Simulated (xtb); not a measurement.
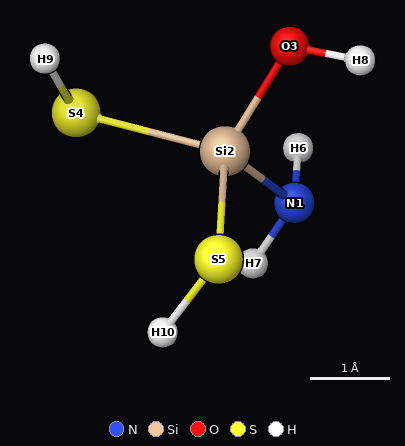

Fig. 1: The structure (ball-and-stick view, seen at a tilt; atoms are numbered from 1 in the order of the input). Bond lengths as drawn: H–N 1.02 Å, H–O 0.97 Å, H–S 1.34 Å, N–Si 1.67 Å, O–Si 1.64 Å and S–Si 2.10 Å.

## SiNH5S2O: property calculation

System: SiNH5S2O.
Method: GFN1-xTB (xtb 6.7.1 later snapshot).

The geometry comes from this level: RDKit embedding + MMFF94.

The input:
```python
import subprocess
from rdkit import Chem
from rdkit.Chem import AllChem

molecule = Chem.AddHs(Chem.MolFromSmiles("N[Si](O)(S)S"))
AllChem.EmbedMolecule(molecule, randomSeed=846)
AllChem.MMFFOptimizeMolecule(molecule)
Chem.MolToXYZFile(molecule, "embedded.xyz")
run = subprocess.run(["xtb", "embedded.xyz", "--cma", "--norestart", "--chrg", "0", "--gfn", "1", "--fod"], capture_output=True, text=True)
print(run.stdout)
```

File embedded.xyz:
```
10

N      0.424529    1.339626   -0.574553
Si    -0.161366   -0.050482    0.151924
O     -1.579911    0.390142    0.835321
S     -0.454366   -1.478557   -1.355620
S      1.196824   -0.688467    1.616928
H     -0.265270    1.642463   -1.257784
H      1.248619    1.099784   -1.118489
H     -1.492154    1.077442    1.512889
H     -1.117857   -2.355604   -0.590800
H      2.200953   -0.976348    0.780183
```

Machine: 1 thread of Arm Neoverse N1, 54 GiB of memory available, shared host.

Command:
```bash
python calc.py
```

Log:
```
* xtb version 6.7.1
   ID    Z sym.   atoms
    1    7 N      1
    2   14 Si     2
    3    8 O      3
    4   16 S      4, 5
    5    1 H      6-10

           -------------------------------------------------
          |                Calculation Setup                |
           -------------------------------------------------

          program call               : xtb embedded.xyz --cma --norestart --chrg 0 --gfn 1 --fod
          coordinate file            : embedded.xyz
          omp threads                :                     1

           -------------------------------------------------
          |                 G F N 1 - x T B                 |
           -------------------------------------------------

      * Hamiltonian:
        H0-scaling (s, p, d)           1.850000    2.250000    2.000000
        zeta-weighting                 0.000000
      * Dispersion:
        s8                             2.400000
        a1                             0.630000
        a2                             5.000000
        s9                             0.000000
      * Repulsion:
        kExp                           1.500000
        rExp                           1.000000
      * Coulomb:
        alpha                          2.000000
        third order                    atomic
        anisotropic                    false
      * Halogen bond correction:
        rad-scale                      1.300000
        damping                        0.440000

          ...................................................
          :                      SETUP                      :
          :.................................................:
          :  # basis functions                  48          :
          :  # atomic orbitals                  45          :
          :  # shells                           23          :
          :  # electrons                        32          :
          :  # halogen bonds                     0          :
          :  max. iterations                   250          :
          :  Hamiltonian                  GFN1-xTB          :
          :  restarted?                      false          :
          :  GBSA solvation                  false          :
          :  PC potential                    false          :
          :  electronic temp.         5000.0000000     K    :
          :  accuracy                    1.0000000          :
          :  -> integral cutoff          0.2500000E+02      :
          :  -> integral neglect         0.1000000E-07      :
          :  -> SCF convergence          0.1000000E-05 Eh   :
          :  -> wf. convergence          0.2000000E-04 e    :
          :  Broyden damping             0.4000000          :
          :  net charge                          0          :
          :  unpaired electrons                  0          :
          ...................................................

 iter      E             dE          RMSdq      gap      omega  full diag
   1    -20.1516416 -0.201516E+02  0.644E+00    6.83       0.0  T
   2    -20.1582295 -0.658789E-02  0.381E+00    6.92       1.0  T
   3    -20.1410114  0.172180E-01  0.114E+00    6.76       1.0  T
   4    -20.1608142 -0.198028E-01  0.147E-01    6.88       1.0  T
   5    -20.1609904 -0.176116E-03  0.491E-02    6.89       1.0  T
   6    -20.1610046 -0.142489E-04  0.643E-03    6.89       4.9  T
   7    -20.1610049 -0.346320E-06  0.104E-03    6.89      30.4  T
   8    -20.1610050 -0.386188E-08  0.267E-04    6.89     118.3  T
   9    -20.1610050 -0.390092E-09  0.462E-05    6.89     684.3  T
  10    -20.1610050 -0.196252E-10  0.131E-05    6.89    2419.0  T

   *** convergence criteria satisfied after 10 iterations ***

         #    Occupation            Energy/Eh            Energy/eV
      -------------------------------------------------------------
         1        2.0000           -0.8309185             -22.6104
       ...           ...                  ...                  ...
        10        2.0000           -0.4995046             -13.5922
        11        2.0000           -0.4849599             -13.1964
        12        2.0000           -0.4582528             -12.4697
        13        1.9999           -0.4234437             -11.5225
        14        1.9998           -0.4088107             -11.1243
        15        1.9995           -0.3951104             -10.7515
        16        1.9992           -0.3887132             -10.5774 (HOMO)
        17        0.0006           -0.1355045              -3.6873 (LUMO)
        18        0.0005           -0.1334941              -3.6326
        19        0.0002           -0.1212962              -3.3006
        20        0.0001           -0.1124235              -3.0592
        21        0.0001           -0.1010910              -2.7508
       ...           ...                  ...                  ...
        45                          1.5079613              41.0337
      -------------------------------------------------------------
                  HL-Gap            0.2532087 Eh            6.8902 eV
             Fermi-level           -0.2641790 Eh           -7.1887 eV

 SCC (total)                   0 d,  0 h,  0 min,  0.017 sec
 SCC setup                      ...        0 min,  0.000 sec (  1.064%)
 Dispersion                     ...        0 min,  0.000 sec (  0.282%)
 classical contributions        ...        0 min,  0.000 sec (  0.077%)
 integral evaluation            ...        0 min,  0.004 sec ( 21.505%)
 iterations                     ...        0 min,  0.006 sec ( 35.193%)
 molecular gradient             ...        0 min,  0.007 sec ( 40.009%)
 printout                       ...        0 min,  0.000 sec (  1.778%)

         :::::::::::::::::::::::::::::::::::::::::::::::::::::
         ::                     SUMMARY                     ::
         :::::::::::::::::::::::::::::::::::::::::::::::::::::
         :: total energy             -20.028245419699 Eh    ::
         :: gradient norm              0.071070029109 Eh/a0 ::
         :: HOMO-LUMO gap              6.890160149924 eV    ::
         ::.................................................::
         :: SCC energy               -20.161004953092 Eh    ::
         :: -> electrostatic           0.069698910218 Eh    ::
         :: repulsion energy           0.137408848811 Eh    ::
         :: dispersion energy         -0.004649315417 Eh    ::
         :: halogen bond corr.         0.000000000000 Eh    ::
         :: add. restraining           0.000000000000 Eh    ::
         :: total charge              -0.000000000001 e     ::
         :::::::::::::::::::::::::::::::::::::::::::::::::::::

           -------------------------------------------------
          |                Property Printout                |
           -------------------------------------------------

    * Orbital Energies and Occupations

         #    Occupation            Energy/Eh            Energy/eV
      -------------------------------------------------------------
         1        2.0000           -0.8309185             -22.6104
       ...           ...                  ...                  ...
         4        2.0000           -0.7177294             -19.5304
         5        2.0000           -0.6015161             -16.3681
         6        2.0000           -0.5520928             -15.0232
         7        2.0000           -0.5329993             -14.5036
         8        2.0000           -0.5177780             -14.0895
         9        2.0000           -0.5060386             -13.7700
        10        2.0000           -0.4995046             -13.5922
        11        2.0000           -0.4849599             -13.1964
        12        2.0000           -0.4582528             -12.4697
        13        1.9999           -0.4234437             -11.5225
        14        1.9998           -0.4088107             -11.1243
        15        1.9995           -0.3951104             -10.7515
        16        1.9992           -0.3887132             -10.5774 (HOMO)
        17        0.0006           -0.1355045              -3.6873 (LUMO)
        18        0.0005           -0.1334941              -3.6326
        19        0.0002           -0.1212962              -3.3006
        20        0.0001           -0.1124235              -3.0592
        21        0.0001           -0.1010910              -2.7508
        22        0.0000           -0.0878729              -2.3911
        23        0.0000           -0.0519115              -1.4126
        24        0.0000           -0.0441965              -1.2026
        25        0.0000           -0.0362433              -0.9862
        26        0.0000           -0.0283610              -0.7717
        27        0.0000           -0.0243617              -0.6629
       ...           ...                  ...                  ...
        45                          1.5079613              41.0337
      -------------------------------------------------------------
                  HL-Gap            0.2532087 Eh            6.8902 eV
             Fermi-level           -0.2641790 Eh           -7.1887 eV

  Mulliken/CM5 charges         n(s)   n(p)   n(d)
     1     -0.50996 -0.92291   1.451  4.059  0.000
     2      0.45390  0.39461   0.955  1.460  1.131
     3     -0.52596 -0.69412   1.659  4.867  0.000
     4     -0.22367 -0.26071   1.887  4.348 -0.012
     5     -0.22350 -0.26029   1.885  4.351 -0.013
     6      0.20448  0.40103   0.796  0.000  0.000
     7      0.19266  0.38809   0.807  0.000  0.000
     8      0.36085  0.54004   0.639  0.000  0.000
     9      0.14031  0.21176   0.860  0.000  0.000
    10      0.13088  0.20249   0.869  0.000  0.000

NFOD :     0.0032

 Loewdin FODpop      n(s)   n(p)   n(d)
     1      0.0004   0.000  0.000  0.000
     2      0.0003   0.000  0.000  0.000
     3      0.0000   0.000  0.000  0.000
     4      0.0008   0.000  0.001  0.000
     5      0.0008   0.000  0.001  0.000
     6      0.0001   0.000  0.000  0.000
     7      0.0001   0.000  0.000  0.000
     8      0.0002   0.000  0.000  0.000
     9      0.0002   0.000  0.000  0.000
    10      0.0002   0.000  0.000  0.000

Wiberg/Mayer (AO) data.
largest (>0.10) Wiberg bond orders for each atom

 ---------------------------------------------------------------------------
     #   Z sym  total        # sym  WBO       # sym  WBO       # sym  WBO
 ---------------------------------------------------------------------------
     1   7      3.132 --     2      1.218     7      0.919     6      0.909
     2  14      5.178 --     3      1.303     4      1.238     5      1.228
                             1      1.218
     3   8      2.201 --     2      1.303     8      0.832
     4  16      2.279 --     2      1.238     9      0.928
     5  16      2.270 --     2      1.228    10      0.934
     6   1      0.967 --     1      0.909
     7   1      0.971 --     1      0.919
     8   1      0.878 --     3      0.832
     9   1      0.988 --     4      0.928
    10   1      0.994 --     5      0.934
 ---------------------------------------------------------------------------

Topologies differ in total number of bonds
Writing topology from bond orders to xtbtopo.mol

 dipole moment from electron density (au)
     X       Y       Z
   0.0565   0.2418   0.4061  total (Debye):    1.210

 cube_pthr     :   0.050
 cube_step     :   0.400
 cube_boundoffset     :   3.000
 non-zero P (%):   0.000   nmat:       0
 Grid Boundaries (x y z) :
   5.9830579300521345        6.1448402823094472        6.0246938798480087
  -6.5974085655530219       -7.0646976892094262       -6.8938555345053034
 Total # of points       35904
 writing fod.cub
 N    (numint) :  0.000
cpu  time for cube

           -------------------------------------------------
          | TOTAL ENERGY              -20.028245419699 Eh   |
          | GRADIENT NORM               0.071070029109 Eh/α |
          | HOMO-LUMO GAP               6.890160149924 eV   |
           -------------------------------------------------

------------------------------------------------------------------------
------------------------------------------------------------------------
 total:
 *  cpu-time:     0 d,  0 h,  0 min,  0.057 sec
 * ratio c/w:     0.998 speedup
 SCF:
 *  cpu-time:     0 d,  0 h,  0 min,  0.017 sec
 * ratio c/w:     0.996 speedup
```

File fod:
```
0.00039732
    0.00033132
    0.00003533
    0.00084057
    0.00081694
    0.00005076
    0.00009997
    0.00019806
    0.00019569
    0.00022283
```

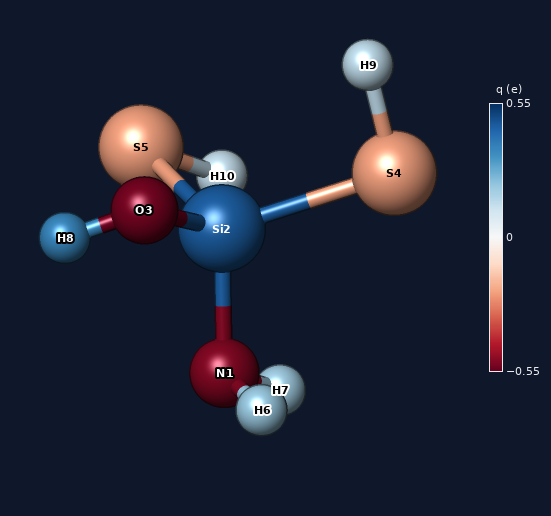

Fig. 2: Mulliken charges, as the colour of each atom (ball-and-stick view, seen at an oblique angle; atoms are numbered from 1 in the order of the input). By element: N −0.51, Si +0.45, O −0.53, S −0.22 and H +0.13 to +0.36 e.

Summary:

```csv
quantity,value
outcome,converged
electrons treated,32
total energy,−20.028245 hartree
dispersion energy,−0.004649 hartree
basis functions,48
HOMO,−10.58 eV
LUMO,−3.69 eV
dipole moment,1.21 D
peak memory,0.081 GiB
```
